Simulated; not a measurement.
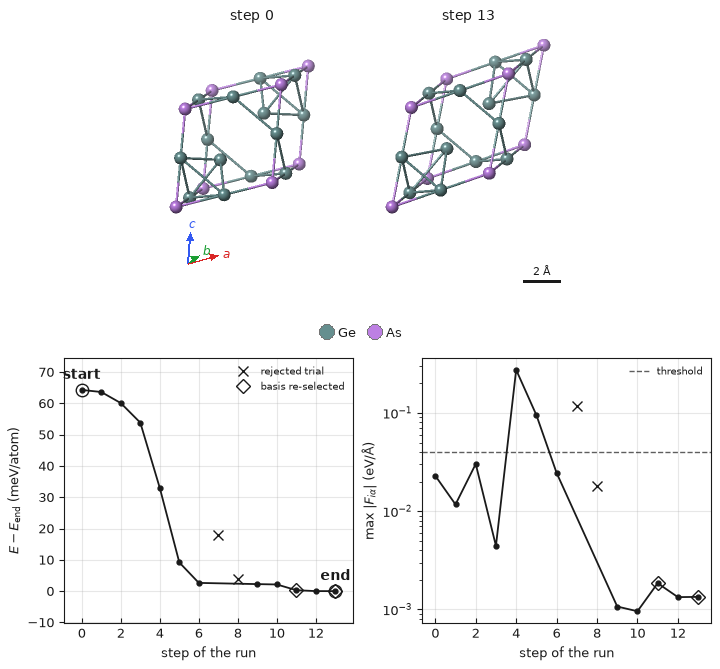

First and last geometry of a relaxation of crystalline Ge₅As (a generated structure, set up in R-3m) (coarse preliminary run), with the history of the run. A ball-and-stick model of the cell of the calculation, seen slightly off an axis.

Method: DFT PBE, scalar-relativistic, plane waves, PAW.

Input
```yaml
crystal:
  lattice:
    - [3.1017345313, 1.7907872666, 4.0087109165]
    - [-3.1017345313, 1.7907872666, 4.0087109165]
    - [0.0, -3.5815745332, 4.0087109165]
  atoms:
    - { symbol: Ge, position: [0.3346123575, 0.3346123575, 0.3346123575] }
    - { symbol: Ge, position: [0.6653876425, 0.6653876425, 0.6653876425] }
    - { symbol: Ge, position: [0.0, 0.0, 0.5] }
    - { symbol: Ge, position: [0.5, 0.0, 0.0] }
    - { symbol: Ge, position: [0.0, 0.5, 0.0] }
    - { symbol: As, position: [0.0, 0.0, 0.0] }
basis:
  ecutwfc: 420
kpoints:
  mp_grid: { grid: [6, 6, 6] }
hamiltonian:
  xc: pbe
scf:
  occupations: { method: gaussian, width: 0.1 }
  lower_state_search: "off"
output:
  forces: true
  stress: true
  eigenvalues: true
relax:
  adjacent_minimum: "off"
  f_tol: 0.04
  max_steps: 70
  cell: { stress_tol: 0.4 }
```

Launched with:
```bash
dft run input.yaml --threads 1 --pin off --max-ram 2560MiB --backend cpu --events-out ev --progress --plain --runs-dir out
```

### What do the curves and the structures tell?

It converged. The largest moves relative to the cell, 0.36 Å, are those of Ge1 and Ge2. Ge2 goes along [−1 −1 −1]. As stays in place. The volume changes by −8.2 %, with a = b = c 5.376 → 5.607 Å (+4.3 %), α 70.5° → 59.3°, β 70.5° → 59.3°, γ 70.5° → 59.3°. Some distances before and after: Ge1–Ge3 2.699 → 3.122 Å, Ge3–Ge4 3.102 → 2.773 Å, Ge3–As6 2.688 → 2.803 Å. Among the angles between lasting bonds that change: Ge3–As6–Ge4 109.5° → 120.7°, Ge3–As6–Ge4 70.5° → 59.3°. The space group stays R-3m (No. 166). After 9 accepted moves (13 points after the start) the energy has fallen by 64.3 meV per atom. The largest force component goes from 0.023 to 0.0013 eV/Å. The pressure goes from 0.39 to 0.03 GPa. The line search rejected the trial steps at points 7, 8 of the run, counted from 0. At 2 points the geometry stayed and the basis and grid were re-selected for the new cell (energy shift of 1.8 meV per atom at most each time). The run took 2.8 min on 1 thread of Intel(R) Xeon(R) Platinum 8488C (Sapphire Rapids), with other jobs on the host, peak memory 0.57 GiB.
